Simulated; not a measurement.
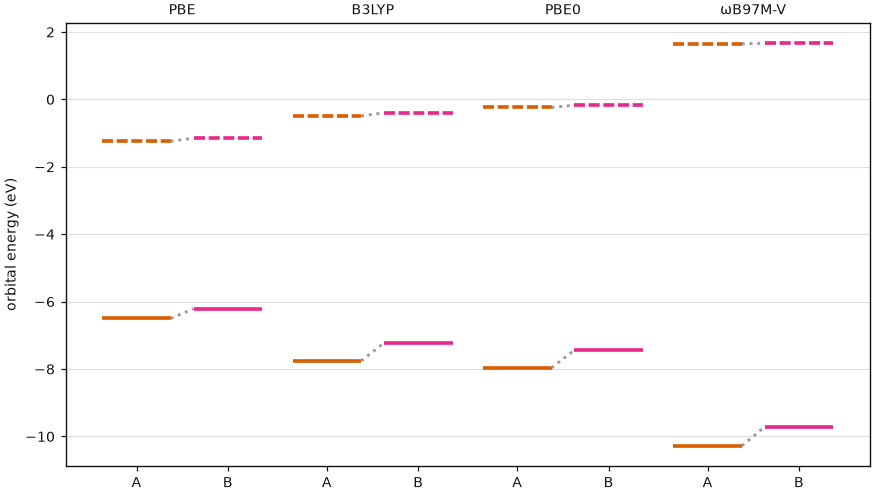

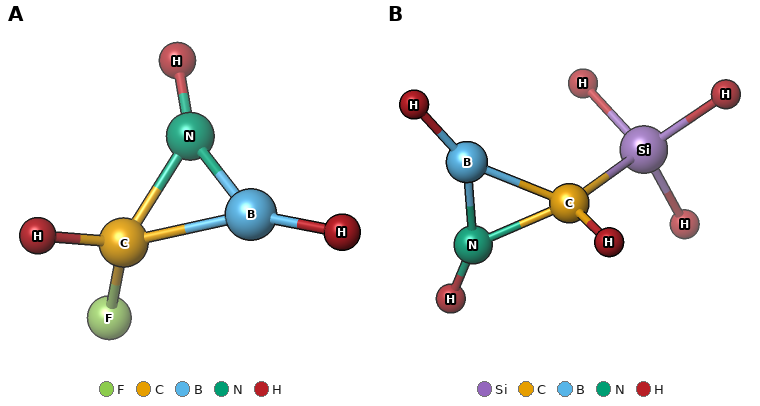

One change: A, CH₃BFN (SMILES F[C@H]1BN1), becomes B, CH₆BNSi (SMILES [SiH3][C@H]1BN1). F on C is replaced by SiH₃. HOMO (solid) and LUMO (dashed) computed in def2-TZVPP at PBE0-D4/def2-TZVP geometries, both minima by their frequencies, gas phase. Empty levels above zero depend strongly on the basis.

What does the change do to HOMO and LUMO?

PBE: the HOMO rises by 0.29 eV, the LUMO rises by 0.09 eV, and the separation goes from 5.26 to 5.06 eV. B3LYP: the HOMO rises by 0.53 eV, the LUMO rises by 0.09 eV, and the separation goes from 7.26 to 6.83 eV. PBE0: the HOMO rises by 0.52 eV, the LUMO rises by 0.07 eV, and the separation goes from 7.73 to 7.27 eV. ωB97M-V: the HOMO rises by 0.57 eV, the LUMO rises by 0.02 eV, and the separation goes from 11.93 to 11.38 eV.

Do the functionals agree on the effect?

They agree on the direction for both levels; the HOMO shift lies between 0.29 and 0.57 eV and the LUMO shift between 0.02 and 0.09 eV, while the separations themselves differ by up to 6.7 eV between functionals.
